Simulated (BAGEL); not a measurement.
# AlBrF2 (SMILES [F][Al]([F])[Br]) at HF/6-31G(d) (density fitting with qzvpp-jkfit, spherical functions)

What is the energy change on altering one bond length of AlBrF2 at HF/6-31G* (density fitting with qzvpp-jkfit, spherical functions)? 

Program for the calculation: BAGEL 1.2.2.

3 further runs of the same task are left out: 2 for a known fault of the program, 1 that didn't finish.

## 1. The system as given

AlBrF2 has 4 atoms, charge 0, and is taken as a singlet. SMILES: `[F][Al]([F])[Br]`. Geometry: relaxed at PBE0-D4/def2-TZVP.

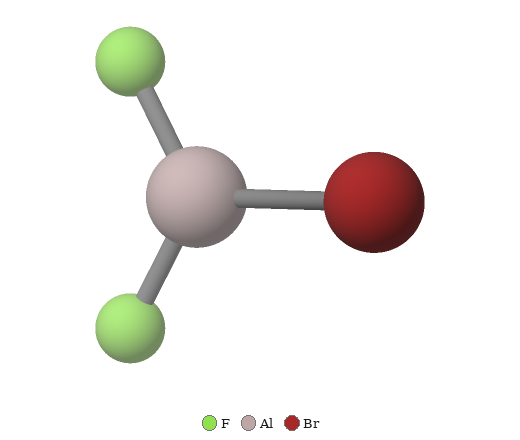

Viewed from a chosen angle; fluorine green, aluminium light grey, bromine red.

## 2. A single-point energy at HF/6-31G(d) (density fitting with qzvpp-jkfit, spherical functions)

File job.json:

```json
{ "bagel": [

{
  "title": "molecule",
  "basis": "6-31gs.json",
  "df_basis": "qzvpp-jkfit",
  "angstrom": "true",
  "geometry": [
    { "atom": "F", "xyz": [    1.105700,    0.605500,    1.150400 ] },
    { "atom": "Al", "xyz": [    0.107900,   -0.091400,    0.063900 ] },
    { "atom": "F", "xyz": [    0.228300,   -1.696800,   -0.200400 ] },
    { "atom": "Br", "xyz": [   -1.386300,    1.122300,   -1.034100 ] }
  ]
},
{
  "title": "hf"
},
{
  "title": "print",
  "file": "orbitals.molden",
  "orbitals": "true"
}

]}
```

The basis set 6-31G* is read from a file made from the Basis Set Exchange's data (not shown).

On the command line:

```
$ BAGEL_NUM_THREADS=1 BAGEL job.json > job.out
```

Output:

```text
* using 1 threads per process

  ===============================================================
  ===============================================================

  *** Geometry ***

  { "atom" : "F", "xyz" : [      2.089470,      1.144229,      2.173941 ] },
  { "atom" : "Al", "xyz" : [      0.203901,     -0.172721,      0.120753 ] },
  { "atom" : "F", "xyz" : [      0.431424,     -3.206487,     -0.378701 ] },
  { "atom" : "Br", "xyz" : [     -2.619727,      2.120840,     -1.954166 ] },

  Number of auxiliary basis functions:      548

  Since a DF basis is specified, we compute 2- and 3-index integrals:
    o Being stored without compression. Storage requirement is 0.027 GB

  Number of basis functions:       78
  Number of electrons      :       66

    * METHOD: MOLECULE                             0.32

  *** RHF ***

  === Nuclear Repulsion ===
   299.1985706325

      * DIIS with orbital gradients will be used.

  === RHF iteration (6-31gs.json) ===
      0      -3012.87594489          0.02194937           0.10
      1      -3013.01601760          0.01474420           0.09
      2      -3013.10807260          0.00068838           0.09
      3      -3013.10857349          0.00019165           0.10
      4      -3013.10859589          0.00005734           0.10
      5      -3013.10859913          0.00001067           0.10
      6      -3013.10859935          0.00000291           0.09
      7      -3013.10859936          0.00000076           0.10
      8      -3013.10859936          0.00000022           0.09
      9      -3013.10859936          0.00000008           0.09
     10      -3013.10859936          0.00000003           0.10
     11      -3013.10859936          0.00000001           0.09
    * SCF iteration converged.

    * Permanent dipole moment:
           (    0.084222,    -0.068629,     0.062418) a.u.

    * METHOD: HF                                   1.40

    * METHOD: PRINT                                0.02

  ===============================================================
```

It took 1.9 s on 1 thread of Arm Neoverse V1, shared host; peak memory 0.13 GiB.

## 3. The distorted shape, same level

File calc.json:

```json
{ "bagel" : [

{
  "title" : "molecule",
  "basis" : "6-31gs.json",
  "df_basis" : "qzvpp-jkfit",
  "angstrom" : true,
  "geometry" : [
    { "atom" : "F", "xyz" : [       1.405018,       0.814555,       1.476326 ] },
    { "atom" : "Al", "xyz" : [       0.107900,      -0.091400,       0.063900 ] },
    { "atom" : "F", "xyz" : [       0.228300,      -1.696800,      -0.200400 ] },
    { "atom" : "Br", "xyz" : [      -1.386300,       1.122300,      -1.034100 ] }
  ]
},

{
  "title" : "hf"
},

{
  "title" : "print",
  "file" : "orbitals.molden",
  "orbitals" : true
}

]}
```

The basis set 6-31G* is read from a file made from the Basis Set Exchange's data (not shown).

On the command line:

```
$ BAGEL_NUM_THREADS=1 BAGEL calc.json > calc.out
```

Output:

```text
* using 1 threads per process

  ===============================================================
  ===============================================================

  *** Geometry ***

  { "atom" : "F", "xyz" : [      2.655099,      1.539286,      2.789852 ] },
  { "atom" : "Al", "xyz" : [      0.203901,     -0.172721,      0.120753 ] },
  { "atom" : "F", "xyz" : [      0.431424,     -3.206487,     -0.378701 ] },
  { "atom" : "Br", "xyz" : [     -2.619727,      2.120840,     -1.954166 ] },

  Number of auxiliary basis functions:      548

  Since a DF basis is specified, we compute 2- and 3-index integrals:
    o Being stored without compression. Storage requirement is 0.027 GB

  Number of basis functions:       78
  Number of electrons      :       66

    * METHOD: MOLECULE                             0.34

  *** RHF ***

  === Nuclear Repulsion ===
   282.9665723429

      * DIIS with orbital gradients will be used.

  === RHF iteration (6-31gs.json) ===
      0      -3012.75155301          0.02292850           0.11
      1      -3012.88852458          0.01748120           0.10
      2      -3013.02901648          0.00116883           0.10
      3      -3013.03009735          0.00057939           0.10
      4      -3013.03034063          0.00013898           0.10
      5      -3013.03037036          0.00004689           0.10
      6      -3013.03037386          0.00002121           0.10
      7      -3013.03037432          0.00000526           0.11
      8      -3013.03037435          0.00000245           0.10
      9      -3013.03037435          0.00000058           0.10
     10      -3013.03037435          0.00000031           0.10
     11      -3013.03037435          0.00000011           0.11
     12      -3013.03037435          0.00000004           0.11
     13      -3013.03037435          0.00000002           0.11
     14      -3013.03037435          0.00000001           0.10
    * SCF iteration converged.

    * Permanent dipole moment:
           (    0.659602,     0.192843,     0.656025) a.u.

    * METHOD: HF                                   1.82

    * METHOD: PRINT                                0.02

  ===============================================================
```

Wall time 2.3 s (1 thread of Arm Neoverse V1, shared host); peak memory 0.13 GiB.

## 4. Outcome

Level: HF/6-31G* (density fitting with qzvpp-jkfit, spherical functions).

| quantity | value |
| --- | --- |
| first shape: total energy | -3013.10860 Eh |
| first shape: dipole moment | 0.32 D |
| first shape: HOMO energy | -12.20 eV |
| first shape: LUMO energy | 1.69 eV |
| first shape: HOMO–LUMO gap | 13.89 eV |
| distorted shape: total energy | -3013.03037 Eh |
| distorted shape: dipole moment | 2.41 D |
| distorted shape: HOMO energy | -12.66 eV |
| distorted shape: LUMO energy | 0.72 eV |
| distorted shape: HOMO–LUMO gap | 13.38 eV |
| energy change with the F1–Al2 bond stretched from 1.631 to 2.121 Å | 2.129 eV |

What this shows: With the F1–Al2 bond stretched from 1.631 to 2.121 Å the energy rises by 2.13 eV (205 kJ/mol). The first shape isn't relaxed at this level, so the change isn't measured from a minimum.
